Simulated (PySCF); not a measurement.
# From one method to the next for YO2⁻

Starting from one script, swap the method and compare what comes out for YO2⁻.

The runs use PySCF 2.14.0; method and basis as typed in the scripts.

1 further run of the same task is left out (for a known fault of the program).

### Step 1. The system as given

YO2⁻: 3 atoms, charge -1, spin multiplicity 1.

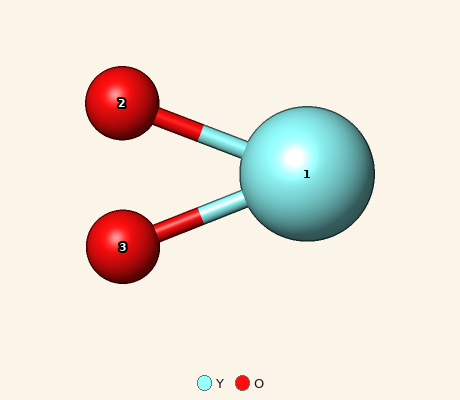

The starting geometry (yttrium teal, oxygen red); atoms are numbered from 1 in the order of the file.

Geometry (Å):

```xyz
3

Y     0.0000    0.0000   -0.5140
O     0.7564    0.0000    1.4288
O    -0.7564    0.0000    1.4288
```

### Step 2. The run that the others are compared with

input.py

```python
from pyscf import gto, scf

mol = gto.M(
    atom='Y 0 0 -0.514; O 0.7564 0 1.4288; O -0.7564 0 1.4288',
    basis='crenbl',
    ecp={'Y': 'crenbl', 'O': 'crenbl'},
    charge=-1,
    spin=0,
    symmetry=True,
    verbose=4,
)
mf = scf.RHF(mol)
mf.level_shift = 0.3
mf.kernel()
mf.nuc_grad_method().kernel()
mf.dip_moment()
print('orbital energies (hartree):', mf.mo_energy[..., max(0, mol.nelec[1]-3):mol.nelec[0]+3].round(4))
```

Launch:

```sh
OMP_NUM_THREADS=1 python input.py
```

Standard output:

```text
PySCF version 2.14.0

[INPUT] verbose = 4
[INPUT] num. atoms = 3
[INPUT] num. electrons = 24
[INPUT] charge = -1
[INPUT] spin (= nelec alpha-beta = 2S) = 0
[INPUT] symmetry True subgroup None
[INPUT] Mole.unit = angstrom
[INPUT] Symbol           X                Y                Z      unit          X                Y                Z       unit  Magmom
[INPUT]  1 Y      0.000000000000   0.000000000000  -0.514000000000 AA    0.000000000000   0.000000000000  -0.971319228026 Bohr   0.0
[INPUT]  2 O      0.756400000000   0.000000000000   1.428800000000 AA    1.429388840621   0.000000000000   2.700040686779 Bohr   0.0
[INPUT]  3 O     -0.756400000000   0.000000000000   1.428800000000 AA   -1.429388840621   0.000000000000   2.700040686779 Bohr   0.0

nuclear repulsion = 46.0970203464371
point group symmetry = C2v
symmetry origin: [0.         0.         0.09671275]
symmetry axis x: [ 0. -1.  0.]
symmetry axis y: [1. 0. 0.]
symmetry axis z: [ 0.  0. -1.]
num. orbitals of irrep A1 = 30
num. orbitals of irrep A2 = 8
num. orbitals of irrep B1 = 13
num. orbitals of irrep B2 = 21
number of shells = 30
number of NR pGTOs = 72
number of NR cGTOs = 72
basis = crenbl
ecp = {'Y': 'crenbl', 'O': 'crenbl'}

******** <class 'pyscf.scf.hf_symm.SymAdaptedRHF'> ********
method = SymAdaptedRHF
initial guess = minao
damping factor = 0
level_shift factor = 0.3
DIIS = <class 'pyscf.scf.diis.CDIIS'>
diis_start_cycle = 1
diis_space = 8
diis_damp = 0
SCF conv_tol = 1e-09
SCF conv_tol_grad = None
SCF max_cycles = 50
direct_scf = True
direct_scf_tol = 1e-13
Freeze 0 electrons in irreps []
    24 free electrons in irreps A1 A2 B1 B2
Set gradient conv threshold to 3.16228e-05
Initial guess from minao.
init E= -48.66421896307
HOMO (A1) = -0.219551515615086  LUMO (B2) = -0.0468155672703627  gap/eV = 4.70038
cycle= 1 E= -68.9726668707015  delta_E= -20.3  |g|= 1.36  |ddm|= 4.36
HOMO (A2) = -0.00526624011138921  LUMO (B1) = 0.443673371858943  gap/eV = 12.21627
cycle= 2 E= -69.1317769209212  delta_E= -0.159  |g|= 0.297  |ddm|= 1.04
HOMO (A1) = -0.0321045941122375  LUMO (B1) = 0.449592418812002  gap/eV = 13.10764
cycle= 3 E= -69.153553081673  delta_E= -0.0218  |g|= 0.084  |ddm|= 0.587
HOMO (A1) = -0.037894411563677  LUMO (B1) = 0.447754752489635  gap/eV = 13.21519
cycle= 4 E= -69.1587377138295  delta_E= -0.00518  |g|= 0.0419  |ddm|= 0.338
HOMO (A1) = -0.0404115140724373  LUMO (B1) = 0.445799222626917  gap/eV = 13.23047
cycle= 5 E= -69.1612875908234  delta_E= -0.00255  |g|= 0.0231  |ddm|= 0.284
HOMO (A1) = -0.0408097974892541  LUMO (B1) = 0.445051198189495  gap/eV = 13.22095
cycle= 6 E= -69.1622408027258  delta_E= -0.000953  |g|= 0.0144  |ddm|= 0.157
HOMO (A1) = -0.0418750718740881  LUMO (B1) = 0.444077354555454  gap/eV = 13.22344
cycle= 7 E= -69.1626868675627  delta_E= -0.000446  |g|= 0.00886  |ddm|= 0.103
HOMO (A1) = -0.042001012782825  LUMO (B1) = 0.443960298210492  gap/eV = 13.22368
cycle= 8 E= -69.162860417192  delta_E= -0.000174  |g|= 0.00561  |ddm|= 0.0605
HOMO (A1) = -0.0422403335675159  LUMO (B1) = 0.443741726526779  gap/eV = 13.22425
cycle= 9 E= -69.1629352193007  delta_E= -7.48e-05  |g|= 0.0034  |ddm|= 0.0401
HOMO (A1) = -0.0422813936194006  LUMO (B1) = 0.443763188527531  gap/eV = 13.22595
cycle= 10 E= -69.1629620153485  delta_E= -2.68e-05  |g|= 0.00207  |ddm|= 0.0233
HOMO (A1) = -0.0422931209538255  LUMO (B1) = 0.443766481992378  gap/eV = 13.22636
cycle= 11 E= -69.1629714059073  delta_E= -9.39e-06  |g|= 0.00126  |ddm|= 0.0132
HOMO (A1) = -0.0422952274316613  LUMO (B1) = 0.443770871512689  gap/eV = 13.22653
cycle= 12 E= -69.1629747008342  delta_E= -3.29e-06  |g|= 0.000756  |ddm|= 0.00761
HOMO (A1) = -0.0422846950244309  LUMO (B1) = 0.443776684127587  gap/eV = 13.22640
cycle= 13 E= -69.1629758486733  delta_E= -1.15e-06  |g|= 0.000477  |ddm|= 0.00432
HOMO (A1) = -0.0422789165823603  LUMO (B1) = 0.443778829195576  gap/eV = 13.22630
cycle= 14 E= -69.1629763118731  delta_E= -4.63e-07  |g|= 0.00029  |ddm|= 0.00272
HOMO (A1) = -0.0422819780949211  LUMO (B1) = 0.443776324716098  gap/eV = 13.22632
cycle= 15 E= -69.1629764872502  delta_E= -1.75e-07  |g|= 0.000178  |ddm|= 0.00161
HOMO (A1) = -0.0422790548800083  LUMO (B1) = 0.443775515310138  gap/eV = 13.22622
cycle= 16 E= -69.1629765560989  delta_E= -6.88e-08  |g|= 0.000112  |ddm|= 0.000984
HOMO (A1) = -0.0422815151560827  LUMO (B1) = 0.443773389544373  gap/eV = 13.22623
cycle= 17 E= -69.1629765831929  delta_E= -2.71e-08  |g|= 7.06e-05  |ddm|= 0.000585
HOMO (A1) = -0.0422809838516782  LUMO (B1) = 0.443772300759967  gap/eV = 13.22618
cycle= 18 E= -69.1629765942166  delta_E= -1.1e-08  |g|= 4.35e-05  |ddm|= 0.000371
HOMO (A1) = -0.042281873407803  LUMO (B1) = 0.443771425398749  gap/eV = 13.22618
cycle= 19 E= -69.1629765982367  delta_E= -4.02e-09  |g|= 2.57e-05  |ddm|= 0.000226
HOMO (A1) = -0.0422821656684418  LUMO (B1) = 0.4437710774891  gap/eV = 13.22618
cycle= 20 E= -69.1629765996014  delta_E= -1.36e-09  |g|= 1.44e-05  |ddm|= 0.000138
HOMO (A1) = -0.042282317658354  LUMO (B1) = 0.443771084257719  gap/eV = 13.22619
cycle= 21 E= -69.1629766000163  delta_E= -4.15e-10  |g|= 8.51e-06  |ddm|= 7.67e-05
HOMO (A1) = -0.0422819840688891  LUMO (B1) = 0.143771577556218  gap/eV = 5.06278
Extra cycle  E= -69.1629766001873  delta_E= -1.71e-10  |g|= 3.92e-06  |ddm|= 6.2e-05
converged SCF energy = -69.1629766001873

******** <class 'pyscf.grad.rhf.Gradients'> for <class 'pyscf.scf.hf_symm.SymAdaptedRHF'> ********
unit = Eh/Bohr
--------------- SymAdaptedRHF gradients ---------------
         x                y                z
0 Y     0.0000000000     0.0000000000    -0.0006903529
1 O    -0.0061885466     0.0000000000     0.0003451765
2 O     0.0061885466     0.0000000000     0.0003451765
----------------------------------------------

WARN: System has nonzero charge -1; the dipole moment is origin-dependent.
Location of origin: [0. 0. 0.]

Dipole moment(X, Y, Z, Debye): -0.00000, -0.00000, -1.16021
orbital energies (hartree): [-0.2373 -0.2064 -0.0423  0.1438  0.1456  0.1799]
```

Wall time 3.9 s (1 thread of Arm Neoverse N1, shared host); peak memory 0.14 GiB.

It gives: E(SCF) = -69.162977 Eh.

The dipole of an ion depends on the origin.

### Step 3. UHF

Variant 1 changes SCF type: RHF → UHF.

Edit input.py of step 2 so:

```diff
@@ -11,3 +11,3 @@
 )
-mf = scf.RHF(mol)
+mf = scf.UHF(mol)
 mf.level_shift = 0.3
@@ -16,2 +16,2 @@
 mf.dip_moment()
-print('orbital energies (hartree):', mf.mo_energy[..., max(0, mol.nelec[1]-3):mol.nelec[0]+3].round(4))
+print('orbital energies (hartree):', [e[max(0, n-3):n+3].round(4) for e, n in zip(mf.mo_energy, mol.nelec)])
```

Launch:

```sh
OMP_NUM_THREADS=1 python input.py
```

Standard output:

```text
[lines on the frontier levels of each cycle are left out]
[... 30 set-up lines left out, the same as in an earlier log ...]
******** <class 'pyscf.scf.uhf_symm.SymAdaptedUHF'> ********
method = SymAdaptedUHF
[... 12 set-up lines left out, the same as in an earlier log ...]
number electrons alpha = 12  beta = 12
[... 3 set-up lines left out, the same as in an earlier log ...]
init E= -48.659537330167
cycle= 1 E= -68.9685626857033  delta_E= -20.3  |g|= 0.967  |ddm|= 3.07
cycle= 2 E= -69.1314718245282  delta_E= -0.163  |g|= 0.213  |ddm|= 0.751
cycle= 3 E= -69.153548786085  delta_E= -0.0221  |g|= 0.0589  |ddm|= 0.423
cycle= 4 E= -69.1587224799697  delta_E= -0.00517  |g|= 0.0295  |ddm|= 0.243
cycle= 5 E= -69.1612688935033  delta_E= -0.00255  |g|= 0.0164  |ddm|= 0.202
cycle= 6 E= -69.1622302231132  delta_E= -0.000961  |g|= 0.0103  |ddm|= 0.112
cycle= 7 E= -69.1626810576857  delta_E= -0.000451  |g|= 0.00633  |ddm|= 0.073
cycle= 8 E= -69.1628582570927  delta_E= -0.000177  |g|= 0.00402  |ddm|= 0.0432
cycle= 9 E= -69.1629340208941  delta_E= -7.58e-05  |g|= 0.00246  |ddm|= 0.0284
cycle= 10 E= -69.1629613695236  delta_E= -2.73e-05  |g|= 0.00151  |ddm|= 0.0166
cycle= 11 E= -69.1629710978762  delta_E= -9.73e-06  |g|= 0.000924  |ddm|= 0.00938
cycle= 12 E= -69.1629745671586  delta_E= -3.47e-06  |g|= 0.000558  |ddm|= 0.00542
cycle= 13 E= -69.1629757988714  delta_E= -1.23e-06  |g|= 0.000352  |ddm|= 0.0031
cycle= 14 E= -69.1629762893575  delta_E= -4.9e-07  |g|= 0.000217  |ddm|= 0.00197
cycle= 15 E= -69.1629764670612  delta_E= -1.78e-07  |g|= 0.000143  |ddm|= 0.00115
cycle= 16 E= -69.1629765454612  delta_E= -7.84e-08  |g|= 9.11e-05  |ddm|= 0.000734
cycle= 17 E= -69.1629765771584  delta_E= -3.17e-08  |g|= 5.89e-05  |ddm|= 0.000434
cycle= 18 E= -69.1629765912948  delta_E= -1.41e-08  |g|= 3.82e-05  |ddm|= 0.000276
cycle= 19 E= -69.1629765976141  delta_E= -6.32e-09  |g|= 2.4e-05  |ddm|= 0.000179
cycle= 20 E= -69.1629766000723  delta_E= -2.46e-09  |g|= 1.45e-05  |ddm|= 0.000114
cycle= 21 E= -69.1629766009498  delta_E= -8.78e-10  |g|= 9.23e-06  |ddm|= 6.65e-05
Extra cycle  E= -69.1629766013349  delta_E= -3.85e-10  |g|= 5.08e-06  |ddm|= 5.51e-05
converged SCF energy = -69.1629766013349  <S^2> = 1.3338263e-05  2S+1 = 1.0000267

******** <class 'pyscf.grad.uhf.Gradients'> for <class 'pyscf.scf.uhf_symm.SymAdaptedUHF'> ********
unit = Eh/Bohr
--------------- SymAdaptedUHF gradients ---------------
         x                y                z
0 Y     0.0000000000     0.0000000000    -0.0006904570
1 O    -0.0061888627     0.0000000000     0.0003452285
2 O     0.0061888627     0.0000000000     0.0003452285
----------------------------------------------

WARN: System has nonzero charge -1; the dipole moment is origin-dependent.
Location of origin: [0. 0. 0.]

Dipole moment(X, Y, Z, Debye): -0.00000,  0.00000, -1.16027
orbital energies (hartree): [array([-0.2373, -0.2064, -0.0423,  0.1437,  0.1457,  0.1798]), array([-0.2373, -0.2064, -0.0423,  0.1438,  0.1456,  0.1799])]
```

Wall time 4.6 s (1 thread of Arm Neoverse N1, shared host); peak memory 0.14 GiB.

Result: E(SCF) = -69.162977 Eh (no change).

### Step 4. MP2

Variant 2 changes step after the SCF: gradient → mp2.

Edit input.py of step 2 so:

```diff
@@ -1,2 +1,2 @@
-from pyscf import gto, scf
+from pyscf import gto, scf, mp
 
@@ -14,3 +14,3 @@
 mf.kernel()
-mf.nuc_grad_method().kernel()
+mp.MP2(mf).kernel()
 mf.dip_moment()
```

Launch:

```sh
OMP_NUM_THREADS=1 python input.py
```

Standard output:

```text
[... 48 set-up lines left out, the same as in an earlier log ...]
init E= -48.66421896307
HOMO (A1) = -0.219551515615086  LUMO (B2) = -0.0468155672703627  gap/eV = 4.70038
cycle= 1 E= -68.9726668707015  delta_E= -20.3  |g|= 1.36  |ddm|= 4.36
HOMO (A2) = -0.00526624011138921  LUMO (B1) = 0.443673371858943  gap/eV = 12.21627
cycle= 2 E= -69.1317769209212  delta_E= -0.159  |g|= 0.297  |ddm|= 1.04
HOMO (A1) = -0.0321045941122375  LUMO (B1) = 0.449592418812002  gap/eV = 13.10764
cycle= 3 E= -69.153553081673  delta_E= -0.0218  |g|= 0.084  |ddm|= 0.587
HOMO (A1) = -0.037894411563677  LUMO (B1) = 0.447754752489635  gap/eV = 13.21519
cycle= 4 E= -69.1587377138295  delta_E= -0.00518  |g|= 0.0419  |ddm|= 0.338
HOMO (A1) = -0.0404115140724373  LUMO (B1) = 0.445799222626917  gap/eV = 13.23047
cycle= 5 E= -69.1612875908234  delta_E= -0.00255  |g|= 0.0231  |ddm|= 0.284
HOMO (A1) = -0.0408097974892541  LUMO (B1) = 0.445051198189495  gap/eV = 13.22095
cycle= 6 E= -69.1622408027258  delta_E= -0.000953  |g|= 0.0144  |ddm|= 0.157
HOMO (A1) = -0.0418750718740881  LUMO (B1) = 0.444077354555454  gap/eV = 13.22344
cycle= 7 E= -69.1626868675627  delta_E= -0.000446  |g|= 0.00886  |ddm|= 0.103
HOMO (A1) = -0.042001012782825  LUMO (B1) = 0.443960298210492  gap/eV = 13.22368
cycle= 8 E= -69.162860417192  delta_E= -0.000174  |g|= 0.00561  |ddm|= 0.0605
HOMO (A1) = -0.0422403335675159  LUMO (B1) = 0.443741726526779  gap/eV = 13.22425
cycle= 9 E= -69.1629352193007  delta_E= -7.48e-05  |g|= 0.0034  |ddm|= 0.0401
HOMO (A1) = -0.0422813936194006  LUMO (B1) = 0.443763188527531  gap/eV = 13.22595
cycle= 10 E= -69.1629620153485  delta_E= -2.68e-05  |g|= 0.00207  |ddm|= 0.0233
HOMO (A1) = -0.0422931209538255  LUMO (B1) = 0.443766481992378  gap/eV = 13.22636
cycle= 11 E= -69.1629714059073  delta_E= -9.39e-06  |g|= 0.00126  |ddm|= 0.0132
HOMO (A1) = -0.0422952274316613  LUMO (B1) = 0.443770871512689  gap/eV = 13.22653
cycle= 12 E= -69.1629747008342  delta_E= -3.29e-06  |g|= 0.000756  |ddm|= 0.00761
HOMO (A1) = -0.0422846950244309  LUMO (B1) = 0.443776684127587  gap/eV = 13.22640
cycle= 13 E= -69.1629758486733  delta_E= -1.15e-06  |g|= 0.000477  |ddm|= 0.00432
HOMO (A1) = -0.0422789165823603  LUMO (B1) = 0.443778829195576  gap/eV = 13.22630
cycle= 14 E= -69.1629763118731  delta_E= -4.63e-07  |g|= 0.00029  |ddm|= 0.00272
HOMO (A1) = -0.0422819780949211  LUMO (B1) = 0.443776324716098  gap/eV = 13.22632
cycle= 15 E= -69.1629764872502  delta_E= -1.75e-07  |g|= 0.000178  |ddm|= 0.00161
HOMO (A1) = -0.0422790548800083  LUMO (B1) = 0.443775515310138  gap/eV = 13.22622
cycle= 16 E= -69.1629765560989  delta_E= -6.88e-08  |g|= 0.000112  |ddm|= 0.000984
HOMO (A1) = -0.0422815151560827  LUMO (B1) = 0.443773389544373  gap/eV = 13.22623
cycle= 17 E= -69.1629765831929  delta_E= -2.71e-08  |g|= 7.06e-05  |ddm|= 0.000585
HOMO (A1) = -0.0422809838516782  LUMO (B1) = 0.443772300759967  gap/eV = 13.22618
cycle= 18 E= -69.1629765942166  delta_E= -1.1e-08  |g|= 4.35e-05  |ddm|= 0.000371
HOMO (A1) = -0.042281873407803  LUMO (B1) = 0.443771425398749  gap/eV = 13.22618
cycle= 19 E= -69.1629765982367  delta_E= -4.02e-09  |g|= 2.57e-05  |ddm|= 0.000226
HOMO (A1) = -0.0422821656684418  LUMO (B1) = 0.4437710774891  gap/eV = 13.22618
cycle= 20 E= -69.1629765996014  delta_E= -1.36e-09  |g|= 1.44e-05  |ddm|= 0.000138
HOMO (A1) = -0.042282317658354  LUMO (B1) = 0.443771084257719  gap/eV = 13.22619
cycle= 21 E= -69.1629766000163  delta_E= -4.15e-10  |g|= 8.51e-06  |ddm|= 7.67e-05
HOMO (A1) = -0.0422819840688891  LUMO (B1) = 0.143771577556218  gap/eV = 5.06278
Extra cycle  E= -69.1629766001873  delta_E= -1.71e-10  |g|= 3.92e-06  |ddm|= 6.2e-05
converged SCF energy = -69.1629766001873

******** <class 'pyscf.mp.mp2.RMP2'> ********
nocc = 12, nmo = 72
E(RMP2) = -69.6885313240515  E_corr = -0.525554723864171
E(SCS-RMP2) = -69.6697599979499  E_corr = -0.506783397762626
E_corr(same-spin) = -0.14294108177813
E_corr(oppo-spin) = -0.382613642086042

WARN: System has nonzero charge -1; the dipole moment is origin-dependent.
Location of origin: [0. 0. 0.]

Dipole moment(X, Y, Z, Debye): -0.00000, -0.00000, -1.16021
orbital energies (hartree): [-0.2373 -0.2064 -0.0423  0.1438  0.1456  0.1799]
```

Run time: 2.5 s. Hardware: 1 thread of Arm Neoverse N1, shared host; peak memory 0.16 GiB.

Result: E(SCF) = -69.162977 Eh (no change), E(MP2) − E(SCF) = -0.52555 Eh.

[end of part 1 of 3]
